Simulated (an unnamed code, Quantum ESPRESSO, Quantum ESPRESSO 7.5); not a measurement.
## Gate doping of blue phosphorene, 2 layers, AB stacking

How rigid are the bands of blue phosphorene, 2 layers, AB stacking under field-effect doping?

Calculated with Quantum ESPRESSO 7.5; plane-wave DFT, LDA, GBRV ultrasoft pseudopotentials (geometry by the unnamed code with PAW datasets; geometry under PBE-D3(BJ)).

## (1) The structure

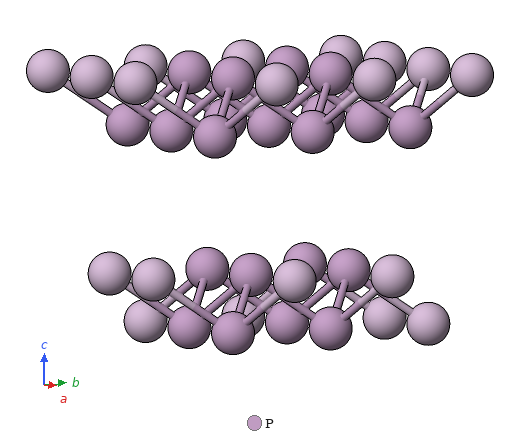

The cell as given, from the side, with the c axis up (phosphorus pink). 2×2×1 cells are drawn. Some periodic images of atoms are drawn too.

The cell holds 4 atoms: 4 P. Its edges and angles: a = 3.280 Å, b = 3.280 Å, c = 27.780 Å, α = 90.0°, β = 90.0°, γ = 120.0°. It derives from P. Vacuum lies along c.

## (2) Relaxation with the unnamed code

A relaxation in the unnamed code fixes the structure of this slab for the runs on it.

The input, input.yaml:

```yaml
crystal:
  lattice:
    - [3.28, 0.0, 0.0]
    - [-1.64, 2.8405633244, 0.0]
    - [0.0, 0.0, 27.78]
  atoms:
    - { symbol: P, position: [0.6666666667, 0.3333333333, 0.3959683225] }
    - { symbol: P, position: [0.3333333333, 0.6666666667, 0.4406047516] }
    - { symbol: P, position: [0.0, 0.0, 0.5593952484] }
    - { symbol: P, position: [0.6666666667, 0.3333333333, 0.6040316775] }
kpoints:
  mp_grid: { grid: [12, 12, 1] }
hamiltonian:
  xc: pbe
  dispersion: d3bj
scf:
  occupations: { method: fermi_dirac, width: 0.05 }
  convergence: { dr2_threshold: 1.0e-08 }
efield:
  axis: 3
  dipole_correction: true
  ramp_position: 0.97
  ramp_width: 0.04
relax:
  f_tol: 0.01
  cell: { fix: [c, alpha, beta] }
output:
  write_potential: true
  write_density: true
  volumetric_format: npy
```

Launch:

```sh
$ dft run input.yaml --threads 4 --pin off --max-ram 8192MiB --backend cpu --events-out ev --progress --plain --runs-dir out
```

Numbers of over 12 decimals in the logs are rounded to 6 here.

Output:

```text
Warning: relax.cell: scf.convergence.dr2_threshold = 1e-8 eV is looser than the 4e-10 eV advised for a relaxation that steers and ends on the stress (1e-10 eV for each atom of the cell: 4). What an SCF threshold leaves in a stress goes as its square root, and in the free energy as the threshold itself, and one threshold admits the most on a small cell: [figures from the program's tests cut] Set scf.convergence.dr2_threshold to 4e-10 eV or tighter. The threshold is an SCF's pass mark: one that does not reach it within its budget of iterations ends unconverged, or closes short of it on a stop that the run arms, and scf.convergence.dr2_threshold's page says what that costs each kind of run
Engine: dft, x86_64-unknown-linux-gnu
Pseudopotentials: kind: paw
Pseudopotential: P, paw, valence charge 5, recommended cutoff 420 eV (normal), P.paw
Functional definition: PBE
  parameter kappa = 0.804
  parameter beta = 0.066725
  exchange = pbe_x(kappa = kappa, mu = beta*pi^2/3)
  correlation = pbe_c(beta = beta)
Crystal: 4 atoms, lattice volume = 258.828 Å³
Basis set: ecut = 420 eV, 5169 PW (Γ), exchange–correlation on 48×48×384 points (8 copies of the dense FFT grid, shifted against one another)
Bands: 14, of which v1, the nominal top of the filled ones, is band 10 counted from 1 (9 counted from 0)
Symmetry: 6 space group operations
k-points: 19 of 144 (time reversal used)
Non-local potential: P, projectors of the file, l = 0: 2, l = 1: 2, l = 2: 2
PAW form: soft (Blöchl's): semilocal exchange-correlation on the pseudo side does not see the compensation charge
PAW one-centre angular grid: P, 110 points (default); XC on 64 Gauss nodes
Initial density: superposition of atomic densities (neutral atoms: chi_scale 0, normalization atom), corrected by the library's trained network
Initial wavefunctions: pseudopotential atomic-orbital guess
Functional: x = pbe(κ = 0.804, μ = 0.219515), c = pbe(β = 0.066725)
SCF iter   1: F=—  HF=-3023.641641 eV  |F-HF|=—  |Δ(HF+E_count)|=         —  Δρ=1.29e-3  dr2=2.50e-2  ethr=1.77e-3  p=0.000 e·Å  D=3.46e-7 V/Å  ΔV_dip=-0.00 eV  dr2_dipole=2.57e-9  V_vac-E_F(+/−)=4.81/4.81 eV  ⟨swp⟩=9.8  Hψ=2370  notcnv=0
efield: sawtooth ramp at fractional position 0.9700 (set: `efield.ramp_position`, or a place that a band, a saddle search or an elastic batch's reference lends), width 0.0400; the density the first Hamiltonian is built on has a dipole p = 0.000 e·Å; the dipole correction subtracts the counter field D = 3.46e-7 V/Å, which shifts the + side's vacuum level by -0.00 eV against the − side's; the planar-averaged density in the ramp window peaks in size at 2.1e-6 e/Å³
preconditioner: auto → none  [insulator: Δε(μ)=1.126 eV  Ē_g=8.757 eV  σ=0.050 eV  W_gap=1.00  n_scr=14 (ndim 8)  ℏωp=10.3 eV  f_vac=0.640  D(μ)=0.00/eV (n_scr^D=0)  ε∞_Penn≈2.4]
SCF iter   2: F=—  HF=-3023.656838 eV  |F-HF|=—  |Δ(HF+E_count)|=   1.52e-2  Δρ=2.50e-3  dr2=1.34e-1  ethr=1.25e-4  p=0.000 e·Å  D=3.03e-5 V/Å  ΔV_dip=-0.00 eV  dr2_dipole=6.71e-8  V_vac-E_F(+/−)=5.17/5.17 eV  ⟨swp⟩=4.3  Hψ=782  notcnv=0
SCF iter   3: F=—  HF=-3023.639343 eV  |F-HF|=—  |Δ(HF+E_count)|=   1.75e-2  Δρ=5.44e-4  dr2=2.19e-3  ethr=1.25e-4  p=-0.000 e·Å  D=-1.75e-5 V/Å  ΔV_dip=0.00 eV  dr2_dipole=8.80e-9  V_vac-E_F(+/−)=4.96/4.96 eV  ⟨swp⟩=3.0  Hψ=500  notcnv=0
SCF iter   4: F=—  HF=-3023.639282 eV  |F-HF|=—  |Δ(HF+E_count)|=   6.05e-5  Δρ=1.47e-4  dr2=4.63e-5  ethr=1.09e-5  p=0.000 e·Å  D=4.51e-5 V/Å  ΔV_dip=-0.00 eV  dr2_dipole=8.87e-8  V_vac-E_F(+/−)=4.99/4.99 eV  ⟨swp⟩=2.4  Hψ=414  notcnv=0
SCF iter   5: F=—  HF=-3023.639311 eV  |F-HF|=—  |Δ(HF+E_count)|=   2.83e-5  Δρ=6.16e-5  dr2=8.00e-6  ethr=2.32e-7  p=-0.000 e·Å  D=-1.38e-4 V/Å  ΔV_dip=0.00 eV  dr2_dipole=9.48e-7  V_vac-E_F(+/−)=5.00/4.99 eV  ⟨swp⟩=2.1  Hψ=460  notcnv=0
SCF iter   6: F=—  HF=-3023.639337 eV  |F-HF|=—  |Δ(HF+E_count)|=   2.65e-5  Δρ=5.82e-5  dr2=8.77e-5  ethr=4.00e-8  p=0.001 e·Å  D=7.66e-4 V/Å  ΔV_dip=-0.02 eV  dr2_dipole=2.86e-5  V_vac-E_F(+/−)=4.98/5.01 eV  ⟨swp⟩=3.0  Hψ=524  notcnv=0  recentre
SCF iter   7: F=—  HF=-3023.639324 eV  |F-HF|=—  |Δ(HF+E_count)|=   1.30e-5  Δρ=1.01e-5  dr2=5.39e-7  ethr=4.00e-8  p=-0.000 e·Å  D=-3.53e-5 V/Å  ΔV_dip=0.00 eV  dr2_dipole=6.20e-8  V_vac-E_F(+/−)=5.00/4.99 eV  ⟨swp⟩=2.6  Hψ=410  notcnv=0
SCF iter   8: F=—  HF=-3023.639324 eV  |F-HF|=—  |Δ(HF+E_count)|=   1.25e-7  Δρ=4.46e-6  dr2=7.98e-8  ethr=2.70e-9  p=0.000 e·Å  D=2.43e-6 V/Å  ΔV_dip=-0.00 eV  dr2_dipole=6.62e-11  V_vac-E_F(+/−)=4.99/4.99 eV  ⟨swp⟩=2.5  Hψ=500  notcnv=0
SCF iter   9: F=-3023.639324 eV  HF=-3023.639324 eV  |F-HF|=7.80e-10  |Δ(HF+E_count)|=   4.21e-9  Δρ=6.42e-7  dr2=1.77e-9  ethr=5.00e-11  p=-0.000 e·Å  D=-1.08e-6 V/Å  ΔV_dip=0.00 eV  dr2_dipole=2.25e-11  V_vac-E_F(+/−)=4.99/4.99 eV  ⟨swp⟩=8.8  Hψ=2174  notcnv=0
SCF 1 converged in 9 iterations: F = -3023.639324 eV  dr2 = 1.77e-9
  greatest PAW one-centre occupation: 0.819 electrons in one spin orbital (limit 2), on the P atom at site 1 (counted from 0), in its partial waves of l = 0
relax step   1: F+E_penalty+E_count = -3023.63932444 eV  Δ(F+E_penalty+E_count) = +0.000e0 eV  max|allowed force component| = 3.860e-2 eV/Å  Δτ_max = 0.0000 Å  P = -0.311 GPa  Ω = 258.828 Å³  fix = [c, alpha, beta]  reactions: c -0.066 GPa  (9 SCF iters, accepted)
Crystal: 4 atoms, lattice volume = 254.992 Å³
Basis set: ecut = 420 eV, 5073 PW (Γ), exchange–correlation on 48×48×384 points (8 copies of the dense FFT grid, shifted against one another)
Initial density: handed on by an earlier stage of this run
Initial wavefunctions: those handed on with the density
iter 1 solved again at ethr=1.76e-5 eV; its pass at ethr=3.10e-3 eV (dr2=3.53e-3 eV) is discarded
SCF iter   1: F=—  HF=-3023.642799 eV  |F-HF|=—  |Δ(HF+E_count)|=         —  Δρ=9.63e-4  dr2=3.44e-3  ethr=1.76e-5  p=-0.000 e·Å  D=-1.08e-6 V/Å  ΔV_dip=0.00 eV  dr2_dipole=2.85e-11  V_vac-E_F(+/−)=5.03/5.03 eV  ⟨swp⟩=2.0  Hψ=2562  notcnv=0
efield: sawtooth ramp at fractional position 0.9700 (set: `efield.ramp_position`, or a place that a band, a saddle search or an elastic batch's reference lends), width 0.0400; the density the first Hamiltonian is built on has a dipole p = -0.000 e·Å; the dipole correction subtracts the counter field D = -1.08e-6 V/Å, which shifts the + side's vacuum level by +0.00 eV against the − side's; the planar-averaged density in the ramp window peaks in size at 7.1e-8 e/Å³
[...]
SCF iter   8: F=—  HF=-3023.644216 eV  |F-HF|=—  |Δ(HF+E_count)|=   2.44e-7  Δρ=4.37e-6  dr2=3.55e-7  ethr=9.62e-9  p=0.000 e·Å  D=4.74e-5 V/Å  ΔV_dip=-0.00 eV  dr2_dipole=1.07e-7  V_vac-E_F(+/−)=5.01/5.01 eV  ⟨swp⟩=1.6  Hψ=283  notcnv=0
SCF iter   9: F=—  HF=-3023.644216 eV  |F-HF|=—  |Δ(HF+E_count)|=   4.85e-8  Δρ=9.64e-7  dr2=1.51e-8  ethr=1.78e-9  p=0.000 e·Å  D=1.07e-5 V/Å  ΔV_dip=-0.00 eV  dr2_dipole=4.59e-9  V_vac-E_F(+/−)=5.01/5.01 eV  ⟨swp⟩=2.2  Hψ=344  notcnv=0
SCF iter  10: F=-3023.644216 eV  HF=-3023.644216 eV  |F-HF|=5.23e-10  |Δ(HF+E_count)|=   2.43e-9  Δρ=2.68e-7  dr2=5.53e-10  ethr=5.00e-11  p=0.000 e·Å  D=2.21e-6 V/Å  ΔV_dip=-0.00 eV  dr2_dipole=1.46e-10  V_vac-E_F(+/−)=5.01/5.01 eV  ⟨swp⟩=10.5  Hψ=1899  notcnv=0
SCF 3 converged in 10 iterations: F = -3023.644216 eV  dr2 = 5.53e-10
relax step   3: F+E_penalty+E_count = -3023.64421591 eV  Δ(F+E_penalty+E_count) = -2.475e-3 eV  max|allowed force component| = 2.291e-2 eV/Å  Δτ_max = 0.0470 Å  P = -0.027 GPa  Ω = 255.196 Å³  energy of the carried Pulay correction = +1.404e-4 eV  fix = [c, alpha, beta]  reactions: c -0.043 GPa  (10 SCF iters, accepted)
[...]
relax step   4: F+E_penalty+E_count = -3023.64427343 eV  Δ(F+E_penalty+E_count) = -5.752e-5 eV  max|allowed force component| = 1.134e-3 eV/Å  Δτ_max = 0.0110 Å  P = -0.005 GPa  Ω = 255.265 Å³  energy of the carried Pulay correction = +1.377e-4 eV  fix = [c, alpha, beta]  reactions: c +0.001 GPa  (7 SCF iters, accepted)
Initial wavefunctions: pseudopotential atomic-orbital guess (no wavefunctions were taken with the density)
iter 1 solved again at ethr=1.25e-6 eV; its pass at ethr=3.10e-3 eV (dr2=2.51e-4 eV) is discarded
SCF iter   1: F=—  HF=-3023.644148 eV  |F-HF|=—  |Δ(HF+E_count)|=         —  Δρ=5.65e-6  dr2=1.04e-8  ethr=1.25e-6  p=0.000 e·Å  D=2.76e-6 V/Å  ΔV_dip=-0.00 eV  dr2_dipole=3.67e-10  V_vac-E_F(+/−)=5.01/5.01 eV  ⟨swp⟩=3.6  Hψ=3325  notcnv=0
efield: sawtooth ramp at fractional position 0.9700 (set: `efield.ramp_position`, or a place that a band, a saddle search or an elastic batch's reference lends), width 0.0400; the density the first Hamiltonian is built on has a dipole p = 0.000 e·Å; the dipole correction subtracts the counter field D = 2.76e-6 V/Å, which shifts the + side's vacuum level by -0.00 eV against the − side's; the planar-averaged density in the ramp window peaks in size at 5.7e-8 e/Å³
eigensolver tolerance schedule: the retry pair's looser diagonalisation over-reported the residual by 24016.25 of it (diagonalisation noise at an unbounded share of the residual, at the tolerance the schedule requests for it); recorded, not acted on — ethr = c·dr2/N_el stays at c = 1.0e-1
preconditioner: auto → none  [insulator: Δε(μ)=1.208 eV  Ē_g=8.813 eV  σ=0.050 eV  W_gap=1.00  n_scr=14 (ndim 8)  ℏωp=10.4 eV  f_vac=0.634  D(μ)=0.00/eV (n_scr^D=0)  ε∞_Penn≈2.4]
SCF iter   2: F=—  HF=-3023.644151 eV  |F-HF|=—  |Δ(HF+E_count)|=   3.15e-6  Δρ=2.95e-6  dr2=2.00e-8  ethr=5.22e-11  p=-0.000 e·Å  D=-8.64e-6 V/Å  ΔV_dip=0.00 eV  dr2_dipole=3.54e-9  V_vac-E_F(+/−)=5.01/5.01 eV  ⟨swp⟩=4.2  Hψ=806  notcnv=0
SCF iter   3: F=—  HF=-3023.644151 eV  |F-HF|=—  |Δ(HF+E_count)|=   1.05e-8  Δρ=2.26e-6  dr2=2.53e-8  ethr=5.22e-11  p=0.000 e·Å  D=1.10e-5 V/Å  ΔV_dip=-0.00 eV  dr2_dipole=5.67e-9  V_vac-E_F(+/−)=5.01/5.01 eV  ⟨swp⟩=2.2  Hψ=367  notcnv=0
SCF iter   4: F=-3023.644151 eV  HF=-3023.644151 eV  |F-HF|=4.55e-10  |Δ(HF+E_count)|=   6.77e-9  Δρ=5.24e-7  dr2=1.14e-9  ethr=5.00e-11  p=-0.000 e·Å  D=-1.10e-6 V/Å  ΔV_dip=0.00 eV  dr2_dipole=5.91e-11  V_vac-E_F(+/−)=5.01/5.01 eV  ⟨swp⟩=10.1  Hψ=2243  notcnv=0
SCF 5 converged in 4 iterations: F = -3023.644151 eV  dr2 = 1.14e-9
relax step   5: F+E_penalty+E_count = -3023.64415115 eV  Δ(F+E_penalty+E_count) = +1.223e-4 eV  max|allowed force component| = 1.177e-3 eV/Å  Δτ_max = 0.0000 Å  P = -0.006 GPa  Ω = 255.265 Å³  fix = [c, alpha, beta]  reactions: c +0.001 GPa  stress off target by 9.60e-3 GPa on what of the cell is left free  SCF on the basis re-selected at this cell (its energy is not comparable with the rows above)  (4 SCF iters)
basis re-selected at this cell: Δ(F+E_penalty+E_count) = +1.223e-4 eV, ΔP = -0.001 GPa vs the last step (what re-selecting the basis moved, of the pressure what is left beyond the Pulay correction that the steps carried, after the strain that the cell walked since its last selection, with what the two solves' SCF thresholds leave and, on support functions, any second-order correction that the steps lacked; it is no m [...]
WARN: The input density's exchange-correlation potential varies sharply where the density is thin. Do not read a vacuum level from v_tot or v_xc, or from such a field of the output density. On a cell that repeats whose density bears no net charge and no dipole along the vacuum's axis use v_es (v_loc + v_h of the components); under efield.dipole_correction with no amplitude use v_es + v_field, which holds any external [...]
SCF converged after 4 iterations
Free energy (F): -3023.644151 eV
Harris-Foulkes:  -3023.644151 eV  (|F-HF|=4.55e-10)
Internal energy: -3023.644150 eV  (E = F + TS)
E sigma→0 (E₀):  -3023.644150 eV
Entropy (-TS):   -0.000002 eV (-0.000 meV/atom)
Fermi energy:    -1.291810 eV
Dipole field:    D = 0.000008 V/Å  (p = 0.000011 e·Å, saw-weighted, corrected)
Work function:   Φ+ = 5.0055 eV   Φ− = 5.0057 eV
Levels:          The Fermi level and band energies are counted from a zero that moves with the ramp; work functions are not
--- Per-component energies (eV) ---
  E_band       = -154.202944
  E_kinetic    = 278.830478
  E_local      = -9193.259814  (includes V_loc(G=0)·N_el)
  E_nonlocal   = 136.135499
  E_hartree    = 4447.555516
  E_xc         = -244.345259
  E_vxc        = -240.838244  (∫ρ·V_xc dr)
  E_paw        = -2277.388276  (= ΣΔE_a)
  E_vpaw       = -30.180197  (= ΣTr[D̂ρ^β])
  E_aug_tail   = 0.000013  (compensation charges beyond the density's cutoff)
  E_efield     = 0.000000  (sawtooth field / dipole correction)
  E_vefield    = -0.000045  (∫n·V_field dr)
  E_ewald      = 3829.889480
  E_disp       = -1.061787  (pairwise vdW)
  E_smearing   = -0.000002  (= −TS)
  E_closure    = -0.000000  (closes the sum)
  Σ components = -3023.644151   (vs F -3023.644151, Δ=0.00e0)
--- Forces (eV/Å), atoms counted from 1 ---
  atom   1  P      0.00000000     0.00000000    -0.00117774
  atom   2  P     -0.00000000    -0.00000000     0.00109325
  atom   3  P      0.00000000     0.00000000    -0.00109292
  atom   4  P     -0.00000000    -0.00000000     0.00117527
  max |Σ_I F_I| component: 2.15e-6 eV/Å
--- Stress (GPa, compression-positive) ---
       -0.009601      -0.000000       0.000000
       -0.000000      -0.009601       0.000000
        0.000000       0.000000       0.000546
  P = ⅓ Tr σ = -0.0062 GPa (-0.062 kbar)
--- Band table (eV; the first three rows and the last of 19) ---
  k-point 0: bands = [... 6 lower, -2.5390, -2.5352, -2.5352, -2.0600, 1.4478, 1.4478, 1.4559, 1.5395]
  k-point 1: bands = [... 6 lower, -3.3910, -2.8043, -2.7810, -2.0081, 1.1428, 1.2376, 1.7690, 1.8721]
  k-point 2: bands = [... 6 lower, -3.3598, -3.3243, -3.2892, -1.9290, 0.4885, 0.5421, 2.3967, 2.5377]
  k-point 18: bands = [... 6 lower, -4.3214, -4.2919, -4.2919, -4.1272, -0.3429, -0.3429, 2.3635, 3.0536]
--- Relaxed structure (4 steps of the walk, 4 accepted, 1 SCFs on fresh bases) ---
  F+E_penalty+E_count = -3023.64415115 eV   max|allowed force component| = 1.177e-3 eV/Å   (the final SCF, on the basis selected at the relaxed cell)
  cell:  # Å, volume = 255.2647 Å³
    - [3.257346, 0, 0]
    - [-1.628673, 2.820945, 0]
    - [0, 0, 27.78]
  atoms:
    - { symbol: P, position: [0.666667, 0.333333, 0.395301] }
    - { symbol: P, position: [0.333333, 0.666667, 0.440040] }
    - { symbol: P, position: [-2.312964634743451e-17, -1.850371707600893e-17, 0.559960] }
    - { symbol: P, position: [0.666667, 0.333333, 0.604699] }
```

The job ended after 5.9 s (4 threads of Intel Xeon Platinum 8488C (Sapphire Rapids), shared host; peak memory 0.58 GiB).

Step by step:

```
step  energy less that of the first step (eV)  largest force component (eV/Å)  pressure (GPa)  volume (Å³)
   1                                   0.0000                          0.0386           -0.31       258.83
   2                                  -0.0024                          0.1928           -0.10       254.99
   3                                  -0.0049                          0.0229           -0.03       255.20
   4                                  -0.0049                          0.0011           -0.01       255.26
  5*                                  -0.0048                          0.0012           -0.01       255.26
```

Relaxation steps marked * repeat the geometry before them on a plane-wave basis chosen anew for their cell, so energy and pressure can jump there.

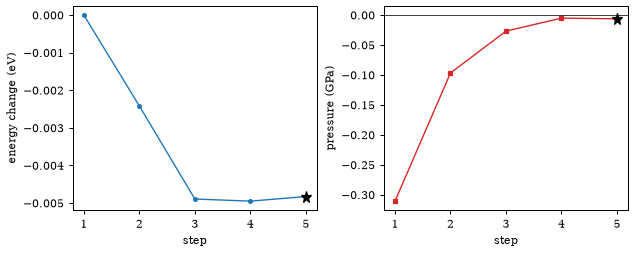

Energy and pressure along the relaxation. Stars mark steps on a basis chosen anew.

| cell as run | before | after | change |
| --- | --- | --- | --- |
| a (Å) | 3.280 | 3.257 | -0.7 % |
| b (Å) | 3.280 | 3.257 | -0.7 % |

The atoms that moved most (Å, along periodic axes as changes of fractional coordinates times the final cell, across vacuum about the mean position):

```
atom     dx     dy      dz  length
  P4  0.000  0.000   0.019   0.019
  P1  0.000  0.000  -0.019   0.019
  P2  0.000  0.000  -0.016   0.016
  P3  0.000  0.000   0.016   0.016
```

Final coordinates:

```xyz
4
Lattice="3.2573 0.0000 0.0000 -1.6287 2.8209 0.0000 0.0000 0.0000 27.7800" Properties=species:S:1:pos:R:3
P     1.6287    0.9403   10.9815
P     0.0000    1.8806   12.2243
P     0.0000    0.0000   15.5557
P     1.6287    0.9403   16.7985
```

This step gave:

| Item | Value |
| --- | --- |
| free energy | -3023.6442 eV |
| Fermi energy | -1.292 eV |
| gap by band count | 1.208 eV |
| symmetry operations | 6 |
| dipole along the normal | 1.14e-5 e·Å |
| vacuum level at the upper face over a Fermi level inside the gap | 5.005 eV |
| vacuum level at the lower face over a Fermi level inside the gap | 5.006 eV |

[end of part 1 of 8]

[Logs are printed without paths, hosts, clocks, repeated set-up lines and the standing remarks that a program may print on its own settings, such as how far it seeks lower states.]

[Hosts, paths, dates, database ids (printed as entryN), source tags and the programs' standing remarks are cut or masked in the printed files.]

[Maps of the electrostatic potential energy from the unnamed code leave out the sawtooth potential of an applied field or a dipole correction, so their vacuum need not be flat; planar profiles and work functions include it.]
